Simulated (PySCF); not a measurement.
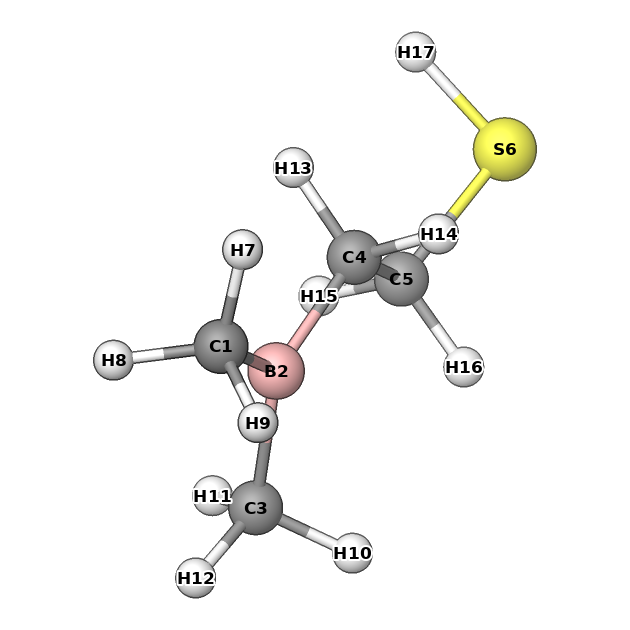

Computed geometry: PBE0-D3(BJ)/def2-SVP optimisation. No frequency run is at hand to confirm it as a minimum. Method: B3LYP/pcJ-1 indirect spin-spin coupling, non-relativistic, gas phase (PySCF 2.14.0). Isotopes: 11B, 13C, 1H, 33S.

Give the spin–spin coupling constants of these pairs, with the number of bonds between them: C1/B2, B2/C3, B2/C4, B2/H9, B2/H10, B2/H7, B2/H13, B2/H11, B2/H8, B2/H12, B2/H14, B2/H16, B2/S6.

```json
{"pair": "C1, B2", "bonds apart": "1", "J (Hz)": "51.2"}
{"pair": "B2, C3", "bonds apart": "1", "J (Hz)": "50.7"}
{"pair": "B2, C4", "bonds apart": "1", "J (Hz)": "47.6"}
{"pair": "B2, H9", "bonds apart": "2", "J (Hz)": "−4.4"}
{"pair": "B2, H10", "bonds apart": "2", "J (Hz)": "−4.4"}
{"pair": "B2, H7", "bonds apart": "2", "J (Hz)": "−4.9"}
{"pair": "B2, H13", "bonds apart": "2", "J (Hz)": "−4.9"}
{"pair": "B2, H11", "bonds apart": "2", "J (Hz)": "−4.2"}
{"pair": "B2, H8", "bonds apart": "2", "J (Hz)": "−4.4"}
{"pair": "B2, H12", "bonds apart": "2", "J (Hz)": "−4.7"}
{"pair": "B2, H14", "bonds apart": "2", "J (Hz)": "−5.1"}
{"pair": "B2, H16", "bonds apart": "3", "J (Hz)": "2.0"}
{"pair": "B2, S6", "bonds apart": "3", "J (Hz)": "1.4"}
```

Time and hardware: the B3LYP/pcJ-1 indirect spin-spin coupling run behind this (17 atoms in its input) took 62 s (wall time) on one thread (processor not recorded).
